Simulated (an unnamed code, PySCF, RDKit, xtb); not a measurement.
# Which structure has the formula C2H5ClZn?, part 2 of 2

Task: start from the formula C2H5ClZn, draw up candidate structures, narrow them down in stages, and characterise the one that lies lowest at 298.15 K.

xtb, the unnamed code and PySCF; isolated molecules.

### 10 Energies at the top level

Single points at CCSD(T)/def2-SVP + MP2/def2-TZVPP - MP2/def2-SVP on the refined geometries decide the order.

c336a, CCSD(T)/def2-SVP:

input.yaml reads:

```yaml
crystal:
  periodic: [false, false, false]
  atoms:
    - {symbol: C, position_ang: [-0.799490, 1.008071, 0.061974]}
    - {symbol: C, position_ang: [0.263869, 0.202062, -0.693785]}
    - {symbol: Cl, position_ang: [-0.768852, -0.889773, -4.493068]}
    - {symbol: Zn, position_ang: [-0.232103, -0.319189, -2.510702]}
    - {symbol: H, position_ang: [-1.043719, 1.953927, -0.448558]}
    - {symbol: H, position_ang: [-0.459008, 1.270755, 1.079227]}
    - {symbol: H, position_ang: [-1.742381, 0.448320, 0.174073]}
    - {symbol: H, position_ang: [1.205822, 0.772657, -0.766179]}
    - {symbol: H, position_ang: [0.511164, -0.724253, -0.147088]}
basis:
  gaussian:
    orbitals: def2-SVP
correlation:
  method: ccsd_t
  frozen_orbitals: {Cl: 5, Zn: 5, C: 1, H: 0}
```

Command:

```sh
$ dft run input.yaml --threads 2 --pin off --max-ram 4350MiB --events-out events.jsonl --progress --plain --runs-dir runs
```

Output (excerpt; [...] marks lines left out):

```text
Warning: RAYON_NUM_THREADS=2 ignored (pool sized by the plan → 2); use --threads N
Functional definition: HF
  name "HF"
[...]
1014 factors; integrals over basis functions are off by at most 1.2e-3 eV
[...]
mean field -63009.46694063 eV, -2315.5552007176 hartree, gradient 2.3e-6 eV, S^2 0.000000; 0 other end points of the search recorded, 0 dependent functions left out
12 core orbitals not correlated: weight in the atoms' cores, before any rotation towards them, 1.000 or more for the frozen orbitals, at most 0.000 for the correlated occupied ones
reference -63009.46694063 eV, -2315.5552007176 hartree; 20, 20 occupied and 70, 70 virtual orbitals, 1014 factors
second order -21.60916023 eV of doubles, -0.00000000 eV of singles
cycle   1  -21.28468277 eV  change    3.2e-1 eV  update   1.1e-1
[...]
cycle   9  -22.00339632 eV  change   -1.6e-5 eV  update   2.6e-5
perturbative correction -0.61375545 eV, -0.0225550967 hartree
Total energy: -63032.08409240 eV, -2316.3863657147 hartree
```

It took 10 s on 2 threads of Intel Xeon at 2.70GHz, shared host.

### 11 c336a at MP2/def2-TZVPP

Edit input.yaml of step 10 so:

```diff
@@ -13,6 +13,3 @@
 basis:
-  gaussian:
-    orbitals: def2-SVP
-correlation:
-  method: ccsd_t
-  frozen_orbitals: {Cl: 5, Zn: 5, C: 1, H: 0}
+  gaussian: {orbitals: def2-TZVPP}
+correlation: {method: mp2, frozen_orbitals: {Cl: 5, Zn: 5, C: 1, H: 0}}
```

Command:

```sh
$ dft run input.yaml --threads 2 --pin off --max-ram 4350MiB --events-out events.jsonl --progress --plain --runs-dir runs
```

Output (excerpt; [...] marks lines left out):

```text
Warning: RAYON_NUM_THREADS=2 ignored (pool sized by the plan → 2); use --threads N
[... 2 set-up lines as earlier in the session ...]
[...]
1453 factors; integrals over basis functions are off by at most 1.2e-3 eV
[...]
mean field -63022.77177659 eV, -2316.0441444207 hartree, gradient 2.4e-6 eV, S^2 0.000000; 0 other end points of the search recorded, 0 dependent functions left out
12 core orbitals not correlated: weight in the atoms' cores, before any rotation towards them, 1.000 or more for the frozen orbitals, at most 0.000 for the correlated occupied ones
reference -63022.77177659 eV, -2316.0441444207 hartree; 20, 20 occupied and 206, 206 virtual orbitals, 1453 factors
second order -37.58228692 eV of doubles, -0.00000000 eV of singles
Total energy: -63060.35406351 eV, -2317.4252679908 hartree
```

Run time: 5.7 s. Hardware: 2 threads of Intel Xeon at 2.70GHz, shared host.

### 12 c135ar at CCSD(T)/def2-SVP

input.yaml reads:

```yaml
crystal:
  periodic: [false, false, false]
  atoms:
    - {symbol: C, position_ang: [-0.521462, -1.913894, 0.147740]}
    - {symbol: C, position_ang: [1.093922, 1.654852, 0.197998]}
    - {symbol: Cl, position_ang: [-0.276110, 2.811730, -0.177409]}
    - {symbol: Zn, position_ang: [0.317503, -0.154487, 0.181325]}
    - {symbol: H, position_ang: [-0.428569, -2.417491, 1.123863]}
    - {symbol: H, position_ang: [-0.055851, -2.562174, -0.612518]}
    - {symbol: H, position_ang: [-1.594731, -1.831094, -0.089522]}
    - {symbol: H, position_ang: [1.865765, 1.827597, -0.566163]}
    - {symbol: H, position_ang: [1.506905, 1.965606, 1.168771]}
basis:
  gaussian:
    orbitals: def2-SVP
correlation:
  method: ccsd_t
  frozen_orbitals: {Cl: 5, Zn: 5, C: 1, H: 0}
total_charge: 0
```

Command:

```sh
$ dft run input.yaml --threads 2 --pin off --max-ram 4350MiB --events-out events.jsonl --progress --plain --runs-dir runs
```

Output (excerpt; [...] marks lines left out):

```text
Warning: RAYON_NUM_THREADS=2 ignored (pool sized by the plan → 2); use --threads N
[... 2 set-up lines as earlier in the session ...]
[...]
1012 factors; integrals over basis functions are off by at most 1.2e-3 eV
[...]
mean field -63007.35067001 eV, -2315.4774292068 hartree, gradient 1.8e-6 eV, S^2 0.000000; 0 other end points of the search recorded, 0 dependent functions left out
12 core orbitals not correlated: weight in the atoms' cores, before any rotation towards them, 1.000 or more for the frozen orbitals, at most 0.000 for the correlated occupied ones
reference -63007.35067001 eV, -2315.4774292068 hartree; 20, 20 occupied and 70, 70 virtual orbitals, 1012 factors
second order -21.83869516 eV of doubles, -0.00000000 eV of singles
cycle   1  -21.44908559 eV  change    3.9e-1 eV  update   1.2e-1
[...]
cycle   9  -22.22519383 eV  change   -8.5e-6 eV  update   3.6e-5
perturbative correction -0.64899914 eV, -0.0238502784 hartree
Total energy: -63030.22486298 eV, -2316.3180402935 hartree
```

It took 11 s on 2 threads of Intel Xeon at 2.70GHz, shared host.

### 13 Free energies and the winner

Energies in kcal/mol from c336a; G adds the thermal terms to the CCSD(T)/def2-SVP + MP2/def2-TZVPP - MP2/def2-SVP energy. The columns left of the relaxed level are at the tight-binding geometries, except for labels with r, relaxed at the screening level.

```csv
label,SMILES,spin,r2SCAN-D4/def2-SVP,B3LYP-D3(BJ)/def2-SVP,HF/def2-SVP,MP2/def2-SVP,CCSD(T)/def2-SVP + MP2/def2-TZVPP - MP2/def2-SVP,G,share at equilibrium,T1
c336a,C[CH2][Zn][Cl],singlet,0.0,0.0,0.0,0.0,0.0,0.0,100.0 %,0.011
c135ar,[CH3][Zn][CH2]Cl,singlet,38.4,41.5,48.8,43.5,40.2,36.0,< 0.1 %,0.012
c733ar,C[C@H](Cl)[ZnH],singlet,43.8,46.4,53.3,50.0,46.9,44.1,< 0.1 %,0.012
```

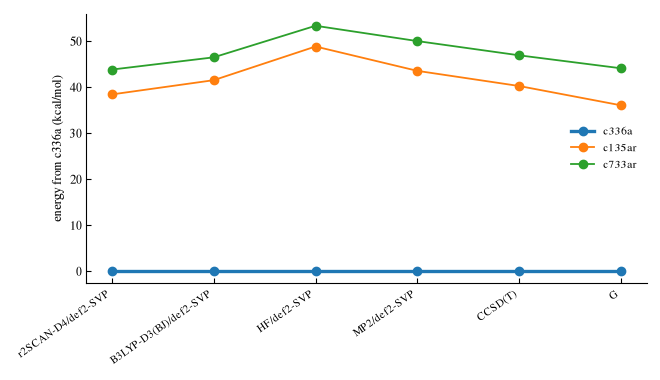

The finalists at each level, measured from c336a.

Lowest found: c336a, `C[CH2][Zn][Cl]`, a singlet of point group Cs. Bond lengths: C1–C2 1.533 Å, C2–Zn4 1.954 Å, Cl3–Zn4 2.132 Å, C1–H5 1.102 Å, C1–H6 1.104 Å, C1–H7 1.102 Å, C2–H8 1.104 Å, C2–H9 1.104 Å. Some angles: C1–C2–Zn4 115.0°, C2–Zn4–Cl3 179.9°, C1–C2–H8 110.6°, C1–C2–H9 110.6°, Zn4–C2–H8 107.1°, Zn4–C2–H9 107.1°, C2–C1–H5 112.1°, C2–C1–H6 111.4°, C2–C1–H7 112.1°, H8–C2–H9 106.0°.

```xyz
9

C    -0.7995    1.0081    0.0620
C     0.2639    0.2021   -0.6938
Cl   -0.7689   -0.8898   -4.4931
Zn   -0.2321   -0.3192   -2.5107
H    -1.0437    1.9539   -0.4486
H    -0.4590    1.2708    1.0792
H    -1.7424    0.4483    0.1741
H     1.2058    0.7727   -0.7662
H     0.5112   -0.7243   -0.1471
```

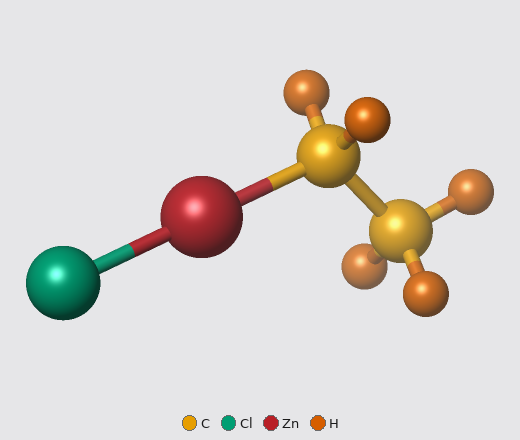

The lowest structure found, seen from a chosen angle (carbon amber, chlorine teal, zinc red, hydrogen orange).

### 14 Density, orbitals and dipole (PBE0/def2-TZVPD)

input.yaml reads:

```yaml
crystal:
  periodic: [false, false, false]
  atoms:
    - {symbol: C, position_ang: [-0.799490, 1.008071, 0.061974]}
    - {symbol: C, position_ang: [0.263869, 0.202062, -0.693785]}
    - {symbol: Cl, position_ang: [-0.768852, -0.889773, -4.493068]}
    - {symbol: Zn, position_ang: [-0.232103, -0.319189, -2.510702]}
    - {symbol: H, position_ang: [-1.043719, 1.953927, -0.448558]}
    - {symbol: H, position_ang: [-0.459008, 1.270755, 1.079227]}
    - {symbol: H, position_ang: [-1.742381, 0.448320, 0.174073]}
    - {symbol: H, position_ang: [1.205822, 0.772657, -0.766179]}
    - {symbol: H, position_ang: [0.511164, -0.724253, -0.147088]}
basis:
  gaussian:
    orbitals: def2-TZVPD
hamiltonian:
  xc: {name: PBE0}
output: {forces: true, orbitals: {seedname: orbitals}}
```

Command:

```sh
$ dft run input.yaml --threads 2 --pin off --max-ram 4350MiB --events-out events.jsonl --progress --plain --runs-dir runs
```

Output (excerpt; [...] marks lines left out):

```text
Warning: RAYON_NUM_THREADS=2 ignored (pool sized by the plan → 2); use --threads N
Functional definition: PBE0
  name "PBE0"
[...]
1448 factors; their error is unknown
[...]
mean field -63087.29278900 eV, -2318.4152478928 hartree, gradient 3.1e-5 eV, S^2 0.000000; 0 other end points of the search recorded, 0 dependent functions left out
[...]
reference -63087.29283478 eV, -2318.4152495753 hartree; 32, 32 occupied and 184, 184 virtual orbitals, 1448 factors
[...]
Atom 4 at    -1.043719     1.953927    -0.448558 Å, force     0.075721    -0.272005     0.137027 eV/Å
Atom 5 at    -0.459008     1.270755     1.079227 Å, force    -0.069162    -0.087398    -0.288913 eV/Å
Atom 6 at    -1.742381     0.448320     0.174073 Å, force     0.272144     0.151503    -0.038011 eV/Å
Atom 7 at     1.205822     0.772657    -0.766179 Å, force    -0.263537    -0.149138     0.018624 eV/Å
Atom 8 at     0.511164    -0.724253    -0.147088 Å, force    -0.076631     0.253497    -0.147938 eV/Å
Dipole moment:     0.145309     0.160015     0.550119 e Å
```

It took 7.5 s on 2 threads of Intel Xeon at 2.70GHz, shared host; peak memory 0.64 GiB.

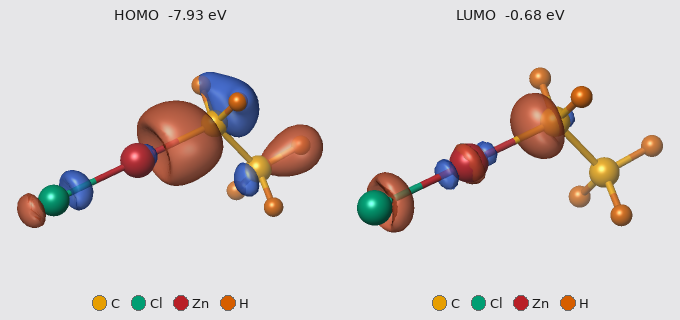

Frontier orbitals of this run, surfaces at ±0.2 Å^-3/2.

### 15 Frequencies after a tight-binding relaxation (GFN2-xTB)

start.xyz reads:

```xyz
9
c336a
C     -0.799490     1.008071     0.061974
C      0.263869     0.202062    -0.693785
Cl    -0.768852    -0.889773    -4.493068
Zn    -0.232103    -0.319189    -2.510702
H     -1.043719     1.953927    -0.448558
H     -0.459008     1.270755     1.079227
H     -1.742381     0.448320     0.174073
H      1.205822     0.772657    -0.766179
H      0.511164    -0.724253    -0.147088
```

Command:

```sh
$ xtb start.xyz --gfn 2 --ohess tight
```

Output (excerpt; [...] marks lines left out):

```text
[...]
         ::                     SUMMARY                     ::
         :::::::::::::::::::::::::::::::::::::::::::::::::::::
         :: total energy             -11.939259794916 Eh    ::
         :: gradient norm              0.000075623087 Eh/a0 ::
         :: HOMO-LUMO gap              4.015295223658 eV    ::
         ::.................................................::
         :: SCC energy               -12.043195469768 Eh    ::
         :: -> isotropic ES            0.050950774484 Eh    ::
         :: -> anisotropic ES          0.001827775594 Eh    ::
         :: -> anisotropic XC          0.004989991007 Eh    ::
         :: -> dispersion             -0.004220525114 Eh    ::
         :: repulsion energy           0.103935674852 Eh    ::
         :: add. restraining           0.000000000000 Eh    ::
         :: total charge               0.000000000000 e     ::
         :::::::::::::::::::::::::::::::::::::::::::::::::::::
[...]
          | TOTAL ENERGY              -11.939259794913 Eh   |
          | TOTAL ENTHALPY            -11.867427046576 Eh   |
          | TOTAL FREE ENERGY         -11.907009179372 Eh   |
          | GRADIENT NORM               0.000075601821 Eh/α |
[...]
```

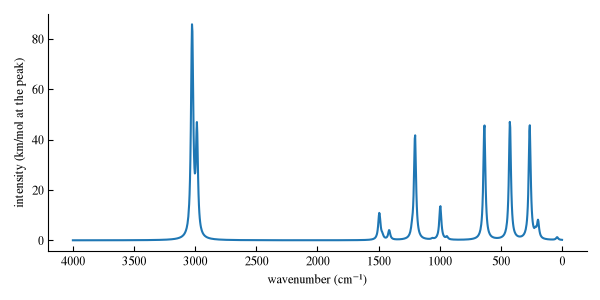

Harmonic infrared spectrum, unscaled, lines broadened by 10 cm⁻¹.

### 16 Electronic excitations (TD-CAM-B3LYP/def2-SVPD)

An in-house driver calls PySCF's response routines at TD-CAM-B3LYP/def2-SVPD; it has no typed input.

Output:

```text
coarse grid: 36480 points
cycle   1  E = -2318.4378855157  dE = -2.319e-01  |g| = 6.110e-01  |ddm| = 3.657e+00
cycle   2  E = -2318.4176063345  dE =  2.028e-02  |g| = 7.781e-01  |ddm| = 2.018e+00
cycle   3  E = -2318.5070424110  dE = -8.944e-02  |g| = 4.707e-02  |ddm| = 1.060e+00
cycle   4  E = -2318.5074801267  dE = -4.377e-04  |g| = 1.989e-02  |ddm| = 9.773e-02
cycle   5  E = -2318.5075916067  dE = -1.115e-04  |g| = 1.892e-03  |ddm| = 3.678e-02
cycle   6  E = -2318.5075936792  dE = -2.072e-06  |g| = 9.926e-04  |ddm| = 8.338e-03
final grid: 74064 points
cycle   7  E = -2318.5075447583  dE = -1.544e-07  |g| = 8.862e-04  |ddm| = 3.143e-03
cycle   8  E = -2318.5075447738  dE = -1.553e-08  |g| = 9.094e-04  |ddm| = 2.445e-03
cycle   9  E = -2318.5075449574  dE = -1.836e-07  |g| = 9.941e-05  |ddm| = 1.168e-03
cycle  10  E = -2318.5075449590  dE = -1.570e-09  |g| = 2.689e-05  |ddm| = 1.435e-04
cycle  11  E = -2318.5075449593  dE = -2.610e-10  |g| = 1.125e-05  |ddm| = 8.345e-05
converged SCF energy = -2318.5075449593

Static polarisability (au): isotropic 64.026, principal 51.303 54.506 86.270

Singlet excitations
state   eV       nm        f      main configurations
  1   6.4630    191.8   0.11287   H->L 0.57, H->L+1 0.37
  2   6.6113    187.5   0.18856   H->L+1 0.56, H->L 0.34
  3   6.6337    186.9   0.00948   H->L+2 0.89, H-1->L 0.09
  4   6.8412    181.2   0.05756   H-2->L 0.89
  5   6.8428    181.2   0.05868   H-1->L 0.85, H->L+2 0.09
  6   7.2616    170.7   0.00009   H-1->L+1 0.86, H-2->L+2 0.09
  7   7.3195    169.4   0.00070   H-2->L+1 0.52, H-1->L+2 0.44
  8   7.3366    169.0   0.00000   H-2->L+2 0.88, H-1->L+1 0.08

Triplet excitations (Tamm-Dancoff, eV): 5.4250 6.0886 6.1886
```

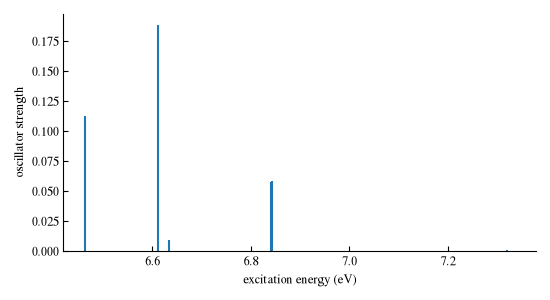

Vertical excitations as sticks.

The roots found:

```csv
excited state,energy (eV),strength
1,6.463,0.1129
2,6.611,0.1886
3,6.634,0.0095
4,6.841,0.0576
5,6.843,0.0587
6,7.262,0.0001
7,7.319,0.0007
8,7.337,0.0000
```

### 17 NMR shieldings (GIAO PBE0/pcSseg-1)

An in-house driver calls PySCF's response routines at GIAO PBE0/pcSseg-1; it has no typed input.

Output:

```text
coarse grid: 36480 points
cycle   1  E = -2318.0271128907  dE = -2.797e-01  |g| = 1.069e+00  |ddm| = 2.687e+00
cycle   2  E = -2317.8258947970  dE =  2.012e-01  |g| = 1.932e+00  |ddm| = 1.543e+00
cycle   3  E = -2318.1466783927  dE = -3.208e-01  |g| = 9.211e-02  |ddm| = 8.764e-01
cycle   4  E = -2318.1481475869  dE = -1.469e-03  |g| = 5.072e-02  |ddm| = 1.353e-01
cycle   5  E = -2318.1487399271  dE = -5.923e-04  |g| = 8.354e-03  |ddm| = 4.300e-02
cycle   6  E = -2318.1487513473  dE = -1.142e-05  |g| = 3.266e-03  |ddm| = 9.444e-03
cycle   7  E = -2318.1487538321  dE = -2.485e-06  |g| = 4.213e-04  |ddm| = 2.846e-03
final grid: 74064 points
cycle   8  E = -2318.1487165625  dE = -2.077e-08  |g| = 5.582e-04  |ddm| = 8.780e-04
cycle   9  E = -2318.1487165154  dE =  4.716e-08  |g| = 9.201e-04  |ddm| = 6.782e-04
cycle  10  E = -2318.1487166066  dE = -9.120e-08  |g| = 1.224e-04  |ddm| = 3.837e-04
cycle  11  E = -2318.1487166086  dE = -2.006e-09  |g| = 1.412e-05  |ddm| = 7.084e-05
cycle  12  E = -2318.1487166086  dE = -3.547e-11  |g| = 3.238e-06  |ddm| = 1.219e-05
converged SCF energy = -2318.1487166086

GIAO shielding tensors (ppm)
atom      isotropic    diamagn.    paramagn.     s11        s22        s33       span
  0 C      171.522     244.509     -72.986    163.355    165.061    186.150     22.795
  1 C      180.200     247.013     -66.813    169.541    177.085    193.974     24.432
  2 Cl    1006.012    1147.772    -141.760    927.982    937.788   1152.265    224.282
  3 Zn    1674.015    2521.409    -847.393   1235.463   1277.058   2509.525   1274.062
  4 H       29.959      28.177       1.782     24.974     28.670     36.232     11.258
  5 H       29.751      28.772       0.979     24.440     26.988     37.824     13.384
  6 H       29.959      28.926       1.032     24.974     28.670     36.232     11.258
  7 H       30.386      29.271       1.115     24.856     28.916     37.386     12.530
  8 H       30.386      30.145       0.241     24.856     28.916     37.386     12.530
```

Isotropic shieldings, averaged over atoms that the bond graph makes equivalent (absolute, not shifts):

```
     atoms  shielding (ppm)
        C1            171.5
        C2            180.2
       Cl3           1006.0
       Zn4           1674.0
H5, H6, H7            29.89
    H8, H9            30.39
```

### 18 The cation at the same geometry (PBE0/def2-TZVPD)

Edit input.yaml of step 14 so:

```diff
@@ -15,4 +15,7 @@
     orbitals: def2-TZVPD
+total_charge: 1
+magnetization:
+  spin_polarized: true
+  initial_magnetization: 1
 hamiltonian:
   xc: {name: PBE0}
-output: {forces: true, orbitals: {seedname: orbitals}}
```

Command:

```sh
$ dft run input.yaml --threads 2 --pin off --max-ram 4350MiB --events-out events.jsonl --progress --plain --runs-dir runs
```

Output (excerpt; [...] marks lines left out):

```text
Warning: RAYON_NUM_THREADS=2 ignored (pool sized by the plan → 2); use --threads N
[... 2 set-up lines as earlier in the session ...]
[...]
1448 factors; their error is unknown
[...]
mean field -63077.33583264 eV, -2318.0493364955 hartree, gradient 4.1e-6 eV, S^2 0.755900; 6 other end points of the search recorded, 0 dependent functions left out
reference -63077.33587668 eV, -2318.0493381140 hartree; 32, 31 occupied and 184, 185 virtual orbitals, 1448 factors
Total energy: -63077.33587668 eV, -2318.0493381140 hartree
```

It took 27 s on 2 threads of Intel Xeon at 2.70GHz, shared host; peak memory 0.89 GiB.

Difference from the parent: 9.96 eV.

### 19 The anion at the same geometry (PBE0/def2-TZVPD)

Edit input.yaml of step 18 so:

```diff
@@ -1 +1,4 @@
+basis:
+  gaussian:
+    orbitals: def2-TZVPD
 crystal:
@@ -12,6 +15,3 @@
     - {symbol: H, position_ang: [0.511164, -0.724253, -0.147088]}
-basis:
-  gaussian:
-    orbitals: def2-TZVPD
-total_charge: 1
+total_charge: -1
 magnetization:
@@ -21 +21,3 @@
   xc: {name: PBE0}
+scf:
+  lower_state_search: "off"
```

Command:

```sh
$ dft run input.yaml --threads 2 --pin off --max-ram 4350MiB --events-out events.jsonl --progress --plain --runs-dir runs
```

Output (excerpt; [...] marks lines left out):

```text
Warning: RAYON_NUM_THREADS=2 ignored (pool sized by the plan → 2); use --threads N
[... 2 set-up lines as earlier in the session ...]
[...]
1448 factors; their error is unknown
[...]
mean field -63086.78001900 eV, -2318.3964039427 hartree, gradient 8.3e-6 eV, S^2 0.750573; 0 other end points of the search recorded, 0 dependent functions left out
reference -63086.78006399 eV, -2318.3964055964 hartree; 33, 32 occupied and 183, 184 virtual orbitals, 1448 factors
Total energy: -63086.78006399 eV, -2318.3964055964 hartree
Checks for a lower state left out: stability, starts, cluster_reference, orbital_swaps, neighbouring_geometries, increment
```

It took 15 s on 2 threads of Intel Xeon at 2.70GHz, shared host; peak memory 0.82 GiB.

Parent less the species with the added electron: -0.51 eV. The extra electron isn't bound at this geometry, so the number measures the basis, not the molecule.

### 20 The triplet at the same geometry (PBE0/def2-TZVPD)

input.yaml reads:

```yaml
crystal:
  periodic: [false, false, false]
  atoms:
    - symbol: C
      position_ang: [-0.799490, 1.008071, 0.061974]
    - symbol: C
      position_ang: [0.263869, 0.202062, -0.693785]
    - symbol: Cl
      position_ang: [-0.768852, -0.889773, -4.493068]
    - symbol: Zn
      position_ang: [-0.232103, -0.319189, -2.510702]
    - symbol: H
      position_ang: [-1.043719, 1.953927, -0.448558]
    - symbol: H
      position_ang: [-0.459008, 1.270755, 1.079227]
    - symbol: H
      position_ang: [-1.742381, 0.448320, 0.174073]
    - symbol: H
      position_ang: [1.205822, 0.772657, -0.766179]
    - symbol: H
      position_ang: [0.511164, -0.724253, -0.147088]
basis:
  gaussian: {orbitals: def2-TZVPD}
magnetization: {spin_polarized: true, initial_magnetization: 2}
hamiltonian: {xc: {name: PBE0}}
```

Command:

```sh
$ dft run input.yaml --threads 2 --pin off --max-ram 4350MiB --events-out events.jsonl --progress --plain --runs-dir runs
```

Output (excerpt; [...] marks lines left out):

```text
Warning: RAYON_NUM_THREADS=2 ignored (pool sized by the plan → 2); use --threads N
[... 2 set-up lines as earlier in the session ...]
[...]
1448 factors; their error is unknown
[...]
mean field -63081.92728554 eV, -2318.2180692775 hartree, gradient 1.8e-5 eV, S^2 2.005187; 8 other end points of the search recorded, 0 dependent functions left out
reference -63081.92733035 eV, -2318.2180709242 hartree; 33, 31 occupied and 183, 185 virtual orbitals, 1448 factors
Total energy: -63081.92733035 eV, -2318.2180709242 hartree
```

Wall time 28 s (2 threads of Intel Xeon at 2.70GHz, shared host); peak memory 0.89 GiB.

It lies 5.37 eV above the singlet.

### 21 Outcome

The summary covers parts 1 to 2.

| quantity | value |
| --- | --- |
| lowest structure found | C[CH2][Zn][Cl], singlet, Cs |
| next finalist | [CH3][Zn][CH2]Cl, singlet, 36.0 kcal/mol higher in G |
| share at equilibrium, among the finalists | 100.0 % |
| funnel | 22 starts, 19 minima at GFN2-xTB, 11 screening runs, 2 rescued, 3 relaxed, 3 ranked |
| harmonic wavenumbers, lowest and highest (B3LYP-D3(BJ)/def2-SVP) | 73 and 3105 cm⁻¹ |
| rotational constants, same geometry | 0.7377, 0.05008, 0.04773 cm⁻¹ |
| dipole moment (PBE0/def2-TZVPD) | 2.84 D |
| HOMO energy (PBE0/def2-TZVPD) | -7.93 eV |
| LUMO energy (PBE0/def2-TZVPD) | -0.68 eV |
| HOMO–LUMO gap (PBE0/def2-TZVPD) | 7.25 eV |
| lowest excitation (TD-CAM-B3LYP/def2-SVPD) | 6.46 eV (f = 0.113) |
| lowest triplet excitation, same level, Tamm-Dancoff | 5.42 eV |
| vertical ionisation energy | 9.96 eV |
| vertical electron affinity | -0.51 eV (unbound: the value depends on the basis) |
| vertical triplet less singlet | +5.37 eV |

What this shows: The lowest structure found is `C[CH2][Zn][Cl]`. The margin of 36.0 kcal/mol over the next finalist is beyond the usual error of the last level; it says nothing of structures that weren't ranked. r2SCAN-D4/def2-SVP, B3LYP-D3(BJ)/def2-SVP, HF/def2-SVP and MP2/def2-SVP already put its bonding pattern lowest among the structures in one piece. The search is not exhaustive (a finite list of starts, one conformer a finalist), so a lower isomer can't be ruled out. Patterns outside the rules of the enumeration were met only by chance.
